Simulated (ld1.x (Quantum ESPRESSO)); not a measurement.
# Pseudopotential generation for molybdenum: TM, PBEsol

Aim: build the potential from the settings below, then test how well it stands in for the atom: other configurations, scattering, ghost states and the plane-wave cutoff that it needs.

Method: ld1.x (Quantum ESPRESSO) 7.5, PBEsol, scalar-relativistic.

### 1 The atom and the settings

The settings as typed:

- element: molybdenum (Mo, Z = 42)
- type: norm-conserving Troullier–Martins (Kleinman–Bylander form)
- frozen core: [Kr]
- valence charge: 6
- reference configuration: 4d4 5s0 5p0 (charge +2)
- partial waves: 5s (bound, empty): rc 2.70 bohr; 5p (bound, empty): rc 2.95 bohr; 4d (bound): rc 1.35 bohr
- local potential: all-electron potential smoothed inside 2.10 bohr (lloc = -1)
- core correction: not asked for

### 2 Generation

Mo.in

```
 &input
   title='Mo', zed=42., rel=1, dft='PBESOL', iswitch=3,
   config='[Kr] 4d4 5s0 5p0',
   nld=3, rlderiv=3.20, eminld=-4.0, emaxld=5.0, deld=0.02
 /
 &inputp
   pseudotype=2, tm=.true., lloc=-1, rcloc=2.10,
   nlcc=.false.,
   file_pseudopw='Mo.UPF', file_wfcaegen='ae.wfc', file_wfcncgen='nc.wfc', file_beta='beta', file_chi='chi'
 /
3
5S  1  0   0.00   0.00  2.70  2.70  0.0
5P  2  1   0.00   0.00  2.95  2.95  0.0
4D  3  2   4.00   0.00  1.35  1.35  0.0
 &test
   configts(1)='4d4 5s0 5p0'
 /
```

Launch:

```sh
ld1.x < Mo.in > Mo.out
```

Output in Mo.out (without the banner and most projector matrices):

```text
     Program LD1 v.7.5
     --------------------------- All-electron run ----------------------------

     Mo
     scalar relativistic calculation

     atomic number is 42.00
     dft =PBESOL   lsd =0 sic =0 latt =0  beta=0.20 tr2=1.0E-14
     Exchange-correlation= PBESOL
                           (   1   4  10   8   0   0   0)
     mesh =1229 r(mesh) = 100.71859 a.u. xmin = -7.00 dx = 0.01250
     1 Ry =  13.60569312 eV, c = 137.03599908

     n l     nl                  e(Ry)          e(Ha)          e(eV)
     1 0     1S 1( 2.00)     -1457.3952      -728.6976    -19828.8719
     2 0     2S 1( 2.00)      -207.0216      -103.5108     -2816.6719
     2 1     2P 1( 6.00)      -185.2557       -92.6279     -2520.5326
     3 0     3S 1( 2.00)       -36.3505       -18.1752      -494.5733
     3 1     3P 1( 6.00)       -29.2192       -14.6096      -397.5480
     4 0     4S 1( 2.00)        -6.0772        -3.0386       -82.6843
     4 1     4P 1( 6.00)        -4.1676        -2.0838       -56.7024
     3 2     3D 1(10.00)       -17.6079        -8.8039      -239.5671
     4 2     4D 1( 4.00)        -1.5298        -0.7649       -20.8134
     5 0     5S 1( 0.00)        -1.2945        -0.6472       -17.6123
     5 1     5P 1( 0.00)        -0.9216        -0.4608       -12.5396

     final scf error:  4.4E-15 reached in  24 iterations

     Etot =   -8091.234030 Ry,   -4045.617015 Ha, -110086.847205 eV

     Ekin =    8342.215365 Ry,    4171.107682 Ha,  113501.622221 eV
     Encl =  -19451.147450 Ry,   -9725.573725 Ha, -264646.343088 eV
     Eh   =    3259.222736 Ry,    1629.611368 Ha,   44343.984366 eV
     Exc  =    -241.524682 Ry,    -120.762341 Ha,   -3286.110704 eV

     normalization and overlap integrals

     s(1S/1S) =  1.000000  <r> =   0.0352  <r2> =    0.0017  r(max) =   0.0229
     s(2S/2S) =  1.000000  <r> =   0.1538  <r2> =    0.0279  r(max) =   0.1303
     s(2P/2P) =  1.000000  <r> =   0.1340  <r2> =    0.0219  r(max) =   0.1041
     s(3S/3S) =  1.000000  <r> =   0.4292  <r2> =    0.2110  r(max) =   0.3819
     s(3P/3P) =  1.000000  <r> =   0.4308  <r2> =    0.2160  r(max) =   0.3771
     s(4S/4S) =  1.000000  <r> =   1.1038  <r2> =    1.3808  r(max) =   0.9874
     s(4P/4P) =  1.000000  <r> =   1.2274  <r2> =    1.7254  r(max) =   1.0643
     s(3D/3D) =  1.000000  <r> =   0.4154  <r2> =    0.2075  r(max) =   0.3206
     s(4D/4D) =  1.000000  <r> =   1.7233  <r2> =    3.5408  r(max) =   1.3496
     s(5S/5S) =  1.000000  <r> =   2.9251  <r2> =    9.6172  r(max) =   2.6178
     s(5P/5P) =  1.000000  <r> =   3.5210  <r2> =   13.9594  r(max) =   3.1184

     ------------------------ End of All-electron run ------------------------

     --------------------- Generating NC pseudopotential ---------------------

      Generating local potential from pseudized AE potential:
      Matching radius rcloc =   2.1000

      Local pseudo, rcloc= 2.090 Estimated cut-off energy=     5.36 Ry

      Wfc   5S  rcut= 2.684  Using Troullier-Martins method

      Wfc   5P  rcut= 2.966  Using Troullier-Martins method

      Wfc   4D  rcut= 1.367  Using Troullier-Martins method

     ------------------- End of pseudopotential generation -------------------

     [... the all-electron block is printed once more ...]


     Computing logarithmic derivative in   3.21748
     Computing logarithmic derivative in   3.21748
     Computing the partial wave expansion
     R is outside the sphere for l=    0 j= 0.00
     R is outside the sphere for l=    1 j= 0.00
     R is outside the sphere for l=    2 j= 0.00

     ---------------------- Testing the pseudopotential ----------------------

     Mo
     scalar relativistic calculation

     atomic number is 42.00   valence charge is  6.00
     dft =PBESOL   lsd =0 sic =0 latt =0  beta=0.20 tr2=1.0E-14
     mesh =1229 r(mesh) = 100.71859 xmin = -7.00 dx = 0.01250

     n l     nl             e AE (Ry)        e PS (Ry)    De AE-PS (Ry)
     3 2     4D   1( 4.00)       -1.52975       -1.52973       -0.00002
     1 0     5S   1( 0.00)       -1.29448       -1.29448        0.00000
     2 1     5P   1( 0.00)       -0.92164       -0.92164        0.00000

     eps = 1.3E-15  iter =  4

     Etot =   -8091.234030 Ry,   -4045.617015 Ha, -110086.847205 eV
     Etotps =   -13.700539 Ry,      -6.850270 Ha,    -186.405330 eV

     Ekin =      16.980373 Ry,       8.490187 Ha,     231.029749 eV
     Encl =     -32.387220 Ry,     -16.193610 Ha,    -440.650583 eV
     Ehrt =       8.389913 Ry,       4.194956 Ha,     114.150581 eV
     Ecxc =      -2.709231 Ry,      -1.354616 Ha,     -36.860966 eV
     Epseu=      -3.974374 Ry,      -1.987187 Ha,     -54.074111 eV

     ---------------------- End of pseudopotential test ----------------------
```

Run time: 2.1 s. Hardware: 1 thread of Neoverse-V2, shared host. This counts the later configuration tests of the new file too.

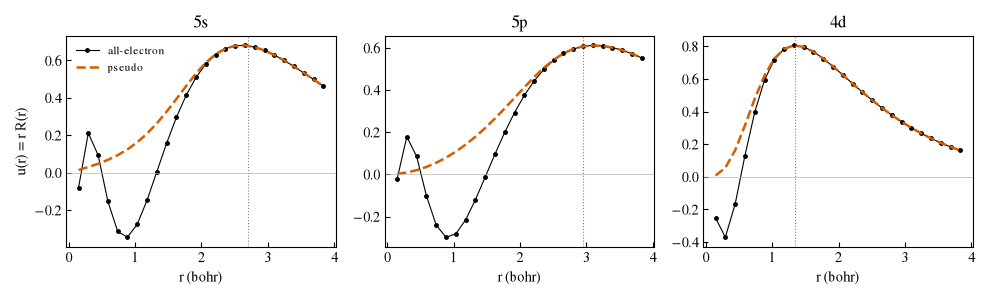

All-electron and pseudo partial waves (5s, 5p, 4d), with the matching radii dotted. The curves join 26 sampled radii, too few to resolve the innermost nodes.

### 3 Transferability test

Mo.test.in

```
 &input
   title='Mo', zed=42., rel=1, dft='PBESOL', iswitch=2,
   config='[Kr] 4d4 5s0 5p0'
 /
 &test
   file_pseudo='Mo.UPF', nconf=8,
   configts(1)='4d4 5s0 5p0',
   configts(2)='4d5 5s1 5p0',
   configts(3)='4d5 5s0 5p0',
   configts(4)='4d3 5s0 5p0',
   configts(5)='4d5 5s0.5 5p0',
   configts(6)='4d4 5s1 5p1',
   configts(7)='4d6 5s0 5p0',
   configts(8)='4d2 5s0 5p0'
 /
```

Launch:

```sh
ld1.x < Mo.test.in > Mo.test.out
```

Mo.test.out, the pseudopotential blocks, each with the warnings that came before it:

```text
     ---------------------- Testing the pseudopotential ----------------------

     Mo
     scalar relativistic calculation

     atomic number is 42.00   valence charge is  6.00
     dft =PBESOL   lsd =0 sic =0 latt =0  beta=0.20 tr2=1.0E-14
     mesh =1229 r(mesh) = 100.71859 xmin = -7.00 dx = 0.01250

     n l     nl             e AE (Ry)        e PS (Ry)    De AE-PS (Ry)
     3 2     4D   1( 4.00)       -1.52975       -1.52973       -0.00002
     1 0     5S   1( 0.00)       -1.29448       -1.29448        0.00000
     2 1     5P   1( 0.00)       -0.92164       -0.92164        0.00000

     eps = 2.6E-15  iter =  4

     Etot =   -8091.234030 Ry,   -4045.617015 Ha, -110086.847205 eV
     Etotps =   -13.700539 Ry,      -6.850269 Ha,    -186.405329 eV

     Ekin =      16.980373 Ry,       8.490187 Ha,     231.029751 eV
     Encl =     -32.387220 Ry,     -16.193610 Ha,    -440.650583 eV
     Ehrt =       8.389913 Ry,       4.194956 Ha,     114.150581 eV
     Ecxc =      -2.709231 Ry,      -1.354616 Ha,     -36.860966 eV
     Epseu=      -3.974374 Ry,      -1.987187 Ha,     -54.074111 eV

     ---------------------- End of pseudopotential test ----------------------

     Warning: convergence not achieved
     Warning: n=2, l=1 expected 0 nodes, found 1
     ---------------------- Testing the pseudopotential ----------------------

     Mo
     scalar relativistic calculation

     atomic number is 42.00   valence charge is  6.00
     dft =PBESOL   lsd =0 sic =0 latt =0  beta=0.20 tr2=1.0E-14
     mesh =1229 r(mesh) = 100.71859 xmin = -7.00 dx = 0.01250

     n l     nl             e AE (Ry)        e PS (Ry)    De AE-PS (Ry)
     3 2     4D   1( 5.00)       -0.27701       -0.27740        0.00039
     1 0     5S   1( 1.00)       -0.30272       -0.30849        0.00578  !
     2 1     5P   1( 0.00)       -0.07430       -0.07430        0.00000

     eps = 2.1E-12  iter =201

     Etot =   -8092.877416 Ry,   -4046.438708 Ha, -110109.206599 eV
     Etotps =   -15.350320 Ry,      -7.675160 Ha,    -208.851742 eV
     dEtot_ae =      -1.643385 Ry
     dEtot_ps =      -1.649781 Ry,   Delta E=       0.006396 Ry

     Ekin =      17.970649 Ry,       8.985325 Ha,     244.503138 eV
     Encl =     -40.771251 Ry,     -20.385625 Ha,    -554.721129 eV
     Ehrt =      14.745003 Ry,       7.372501 Ha,     200.615984 eV
     Ecxc =      -3.610744 Ry,      -1.805372 Ha,     -49.126668 eV
     Epseu=      -3.683977 Ry,      -1.841989 Ha,     -50.123066 eV

     ---------------------- End of pseudopotential test ----------------------

     ---------------------- Testing the pseudopotential ----------------------

     Mo
     scalar relativistic calculation

     atomic number is 42.00   valence charge is  6.00
     dft =PBESOL   lsd =0 sic =0 latt =0  beta=0.20 tr2=1.0E-14
     mesh =1229 r(mesh) = 100.71859 xmin = -7.00 dx = 0.01250

     n l     nl             e AE (Ry)        e PS (Ry)    De AE-PS (Ry)
     3 2     4D   1( 5.00)       -0.76543       -0.76497       -0.00046
     1 0     5S   1( 0.00)       -0.72019       -0.72752        0.00732  !
     2 1     5P   1( 0.00)       -0.42719       -0.42719        0.00000

     eps = 1.8E-15  iter =  7

     Etot =   -8092.369957 Ry,   -4046.184978 Ha, -110102.302271 eV
     Etotps =   -14.835715 Ry,      -7.417858 Ha,    -201.850190 eV
     dEtot_ae =      -1.135926 Ry
     dEtot_ps =      -1.135176 Ry,   Delta E=      -0.000750 Ry

     Ekin =      18.713067 Ry,       9.356533 Ha,     254.604243 eV
     Encl =     -37.988571 Ry,     -18.994285 Ha,    -516.860833 eV
     Ehrt =      12.007267 Ry,       6.003633 Ha,     163.367186 eV
     Ecxc =      -3.319391 Ry,      -1.659696 Ha,     -45.162621 eV
     Epseu=      -4.248087 Ry,      -2.124043 Ha,     -57.798165 eV

     ---------------------- End of pseudopotential test ----------------------

     Warning: n=1, l=0 expected 0 nodes, found 1
     ---------------------- Testing the pseudopotential ----------------------

     Mo
     scalar relativistic calculation

     atomic number is 42.00   valence charge is  6.00
     dft =PBESOL   lsd =0 sic =0 latt =0  beta=0.20 tr2=1.0E-14
     mesh =1229 r(mesh) = 100.71859 xmin = -7.00 dx = 0.01250

     n l     nl             e AE (Ry)        e PS (Ry)    De AE-PS (Ry)
     3 2     4D   1( 3.00)       -2.41670       -2.42201        0.00531  !
     1 0     5S   1( 0.00)       -1.95093       -1.97533        0.02440  !
     2 1     5P   1( 0.00)       -1.50442       -1.51001        0.00559  !

     eps = 8.8E-17  iter =  7

     Etot =   -8089.269817 Ry,   -4044.634908 Ha, -110060.122714 eV
     Etotps =   -11.733807 Ry,      -5.866903 Ha,    -159.646576 eV
     dEtot_ae =       1.964214 Ry
     dEtot_ps =       1.966732 Ry,   Delta E=      -0.002518 Ry

     Ekin =      14.196475 Ry,       7.098237 Ha,     193.152876 eV
     Encl =     -25.565657 Ry,     -12.782829 Ha,    -347.838487 eV
     Ehrt =       5.060009 Ry,       2.530005 Ha,      68.844936 eV
     Ecxc =      -2.000927 Ry,      -1.000463 Ha,     -27.223998 eV
     Epseu=      -3.423707 Ry,      -1.711853 Ha,     -46.581904 eV

     ---------------------- End of pseudopotential test ----------------------

     Warning: convergence not achieved
     ---------------------- Testing the pseudopotential ----------------------

     Mo
     scalar relativistic calculation

     atomic number is 42.00   valence charge is  6.00
     dft =PBESOL   lsd =0 sic =0 latt =0  beta=0.20 tr2=1.0E-14
     mesh =1229 r(mesh) = 100.71859 xmin = -7.00 dx = 0.01250

     n l     nl             e AE (Ry)        e PS (Ry)    De AE-PS (Ry)
     3 2     4D   1( 5.00)       -0.51128       -0.51187        0.00059
     1 0     5S   1( 0.50)       -0.50564       -0.51291        0.00727  !
     2 1     5P   1( 0.00)       -0.24332       -0.24332        0.00000

     eps = 4.1E-11  iter =201

     Etot =   -8092.675935 Ry,   -4046.337967 Ha, -110106.465315 eV
     Etotps =   -15.145505 Ry,      -7.572752 Ha,    -206.065089 eV
     dEtot_ae =      -1.441904 Ry
     dEtot_ps =      -1.444966 Ry,   Delta E=       0.003061 Ry

     Ekin =      18.325211 Ry,       9.162605 Ha,     249.327193 eV
     Encl =     -39.441602 Ry,     -19.720801 Ha,    -536.630329 eV
     Ehrt =      13.373700 Ry,       6.686850 Ha,     181.958463 eV
     Ecxc =      -3.466860 Ry,      -1.733430 Ha,     -47.169032 eV
     Epseu=      -3.935954 Ry,      -1.967977 Ha,     -53.551384 eV

     ---------------------- End of pseudopotential test ----------------------

     Warning: convergence not achieved
     ---------------------- Testing the pseudopotential ----------------------

     Mo
     scalar relativistic calculation

     atomic number is 42.00   valence charge is  6.00
     dft =PBESOL   lsd =0 sic =0 latt =0  beta=0.20 tr2=1.0E-14
     mesh =1229 r(mesh) = 100.71859 xmin = -7.00 dx = 0.01250

     n l     nl             e AE (Ry)        e PS (Ry)    De AE-PS (Ry)
     3 2     4D   1( 4.00)       -0.50889       -0.89406        0.38517  !
     1 0     5S   1( 1.00)       -0.42372       -0.77067        0.34696  !
     2 1     5P   1( 1.00)       -0.15409       -0.49672        0.34263  !

     eps = 2.8E-03  iter =201

     Etot =   -8092.600940 Ry,   -4046.300470 Ha, -110105.444959 eV
     Etotps =   -14.975538 Ry,      -7.487769 Ha,    -203.752571 eV
     dEtot_ae =      -1.366910 Ry
     dEtot_ps =      -1.274999 Ry,   Delta E=      -0.091911 Ry

     Ekin =      16.201562 Ry,       8.100781 Ha,     220.433479 eV
     Encl =     -35.850418 Ry,     -17.925209 Ha,    -487.769787 eV
     Ehrt =      11.052193 Ry,       5.526096 Ha,     150.372745 eV
     Ecxc =      -3.060147 Ry,      -1.530074 Ha,     -41.635422 eV
     Epseu=      -3.318727 Ry,      -1.659364 Ha,     -45.153586 eV

     ---------------------- End of pseudopotential test ----------------------

     ---------------------- Testing the pseudopotential ----------------------

     Mo
     scalar relativistic calculation

     atomic number is 42.00   valence charge is  6.00
     dft =PBESOL   lsd =0 sic =0 latt =0  beta=0.20 tr2=1.0E-14
     mesh =1229 r(mesh) = 100.71859 xmin = -7.00 dx = 0.01250

     n l     nl             e AE (Ry)        e PS (Ry)    De AE-PS (Ry)
     3 2     4D   1( 6.00)       -0.16973       -0.17211        0.00239
     1 0     5S   1( 0.00)       -0.25437       -0.26290        0.00853  !
     2 1     5P   1( 0.00)       -0.05126       -0.05126        0.00000

     eps = 2.1E-15  iter = 10

     Etot =   -8092.820546 Ry,   -4046.410273 Ha, -110108.432848 eV
     Etotps =   -15.287303 Ry,      -7.643651 Ha,    -207.994348 eV
     dEtot_ae =      -1.586516 Ry
     dEtot_ps =      -1.586764 Ry,   Delta E=       0.000248 Ry

     Ekin =      19.444816 Ry,       9.722408 Ha,     264.560202 eV
     Encl =     -42.053656 Ry,     -21.026828 Ha,    -572.169141 eV
     Ehrt =      15.390168 Ry,       7.695084 Ha,     209.393909 eV
     Ecxc =      -3.765305 Ry,      -1.882652 Ha,     -51.229578 eV
     Epseu=      -4.303327 Ry,      -2.151663 Ha,     -58.549740 eV

     ---------------------- End of pseudopotential test ----------------------

     ---------------------- Testing the pseudopotential ----------------------

     Mo
     scalar relativistic calculation

     atomic number is 42.00   valence charge is  6.00
     dft =PBESOL   lsd =0 sic =0 latt =0  beta=0.20 tr2=1.0E-14
     mesh =1229 r(mesh) = 100.71859 xmin = -7.00 dx = 0.01250

     n l     nl             e AE (Ry)        e PS (Ry)    De AE-PS (Ry)
     3 2     4D   1( 2.00)       -3.40098       -3.40650        0.00552  !
     1 0     5S   1( 0.00)       -2.67504       -3.06434        0.38929  !
     2 1     5P   1( 0.00)       -2.15994       -2.40085        0.24092  !

     eps = 7.5E-17  iter =  7

     Etot =   -8086.368485 Ry,   -4043.184242 Ha, -110020.648085 eV
     Etotps =    -8.825679 Ry,      -4.412839 Ha,    -120.079480 eV
     dEtot_ae =       4.865546 Ry
     dEtot_ps =       4.874860 Ry,   Delta E=      -0.009314 Ry

     Ekin =      10.386182 Ry,       5.193091 Ha,     141.311211 eV
     Encl =     -17.764791 Ry,      -8.882396 Ha,    -241.702300 eV
     Ehrt =       2.379614 Ry,       1.189807 Ha,      32.376296 eV
     Ecxc =      -1.253871 Ry,      -0.626935 Ha,     -17.059778 eV
     Epseu=      -2.572813 Ry,      -1.286407 Ha,     -35.004909 eV

     ---------------------- End of pseudopotential test ----------------------
```

1 test gave no usable energy difference (4d4 5s1 5p1).

The tests as a table, with energies relative to 4d4 5s0 5p0. A star marks tests that logged a warning.

| valence configuration | charge | ΔE all-electron (eV) | error AE − PS (meV) |
| --- | --- | --- | --- |
| 4d5 5s1 5p0 * | 0 | -22.359 | +87 |
| 4d5 5s0 5p0 | +1 | -15.455 | -10 |
| 4d3 5s0 5p0 * | +3 | 26.724 | -34 |
| 4d5 5s0.5 5p0 * | +0.5 | -19.618 | +42 |
| 4d6 5s0 5p0 | 0 | -21.586 | +3.4 |
| 4d2 5s0 5p0 | +4 | 66.199 | -127 |

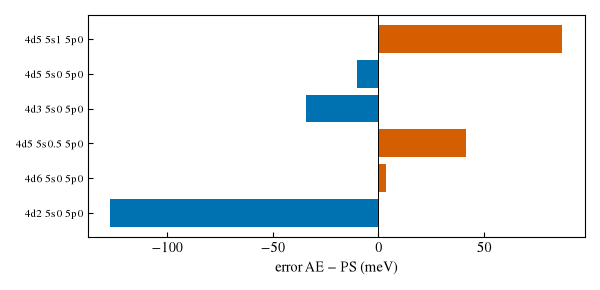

Error of the potential in each test configuration.

### 4 Scattering by logarithmic derivatives

Taken from the files of the generation run. The phase is arctan(r·u′/u) with u = r·R, unwrapped, with energies in Ry. A pole is an energy at which the radial function vanishes at the test radius. The pseudo phase is shifted by a multiple of π to meet the all-electron one at the reference energy. Levels narrower than the energy grid can be missing from the poles. The last column is the largest difference on the grid between −1 and +1 Ry.

```tsv
channel	radius (bohr)	reference (Ry)	poles AE	poles PS	window around the reference with phases within 0.05 rad (Ry)	largest difference near zero (rad)
s	3.22	-1.29	-0.22	-2.97, -0.23, 4.18	-2.9 to 1.2	0.017
p	3.22	-0.92	0.67	-0.25, 1.08	below -0.5	3.083
d	3.22	-1.53	-1.38, 2.40	-1.38, 2.48	below 0.4	0.046
```

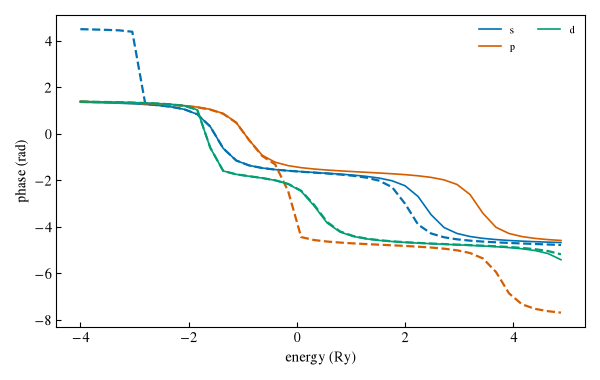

Phases by channel: all-electron solid, pseudo dashed.

### 5 Cutoff and ghost test in a Bessel basis

This step uses the generator's waves and projectors in a separate script. Basis: spherical Bessel functions vanishing at 20 bohr, q² up to the cutoff; potential fixed at the reference.

All-electron valence levels (Ry): 5s -1.2945, 5p -0.9216, 4d -1.5297. The lowest levels of each channel (Ry) by cutoff; the last column sums, over occupied levels, occupation times the distance from the level at 400 Ry. A positive value at high cutoff is not a bound level.

| cutoff (Ry) | s #1 | s #2 | p #1 | d #1 | f #1 | Σ f·Δε (mRy) |
| --- | --- | --- | --- | --- | --- | --- |
| 8 | -2.0400 | -1.2872 | -0.9213 | -1.0269 | -0.3018 | 2011.5 |
| 15 | -2.8632 | -1.2940 | -0.9216 | -1.2815 | -0.3028 | 993.2 |
| 25 | -2.9706 | -1.2944 | -0.9216 | -1.4656 | -0.3029 | 256.5 |
| 40 | -2.9730 | -1.2945 | -0.9216 | -1.5247 | -0.3029 | 20.2 |
| 50 | -2.9731 | -1.2945 | -0.9216 | -1.5288 | -0.3029 | 3.7 |
| 55 | -2.9731 | -1.2945 | -0.9216 | -1.5293 | -0.3029 | 1.8 |
| 60 | -2.9731 | -1.2945 | -0.9216 | -1.5295 | -0.3029 | 0.8 |
| 80 | -2.9731 | -1.2945 | -0.9216 | -1.5297 | -0.3029 | 0.1 |
| 400 | -2.9731 | -1.2945 | -0.9216 | -1.5297 | -0.3029 | 0.0 |

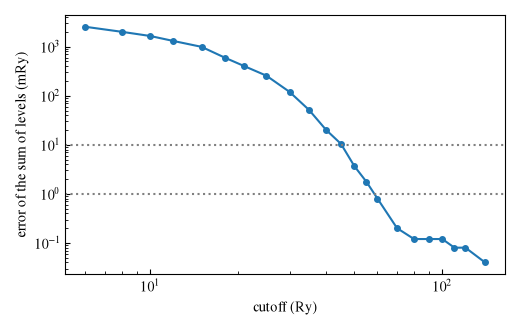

Occupation-weighted error of the valence levels against the cutoff; the dotted lines mark 10 and 1 mRy.

The sum stays within 10 mRy from 50 Ry and within 1 mRy from 60 Ry. The sum leaves out empty levels, which can need more. Ghost test: ghost state, bound below the all-electron valence or empty levels of the same l: s at -40.5 eV.

### 6 Summary of results

```
                                                quantity                                        value
               cutoffs for 10 and 1 mRy, occupied levels                              50 Ry and 60 Ry
                                            bound ghosts                               s at -40.45 eV
                            largest test error (AE − PS)  -127 meV, for 4d2 5s0 5p0 (1 test unsolved)
largest phase difference near zero energy, channels read                                    3.083 rad
```

A bound ghost (s) makes it unfit for use: electrons can fall into a state that the atom doesn't have. The worst unpolarised test, 4d2 5s0 5p0, is off by 127 meV on 66.2 eV; by total energies transferability rates as fair for so large an energy. That test lies far up in energy; among those under 40 eV, nearer to bonding, the largest error is 87 meV. Of the tests 1 gave no usable energy difference, which is a warning in itself. By its cutoff, 50 Ry for the looser tolerance, it is of middling hardness. Near zero energy the largest phase difference among the channels read is 3.08 rad, in the p channel. A step near π is an extra or missing state, not a misfit of shape. The pseudo curves have poles with no partner nearby in the atom's: s at -2.97 Ry, p at -0.25 Ry. These are tests on the free atom; a crystal test is still owed.
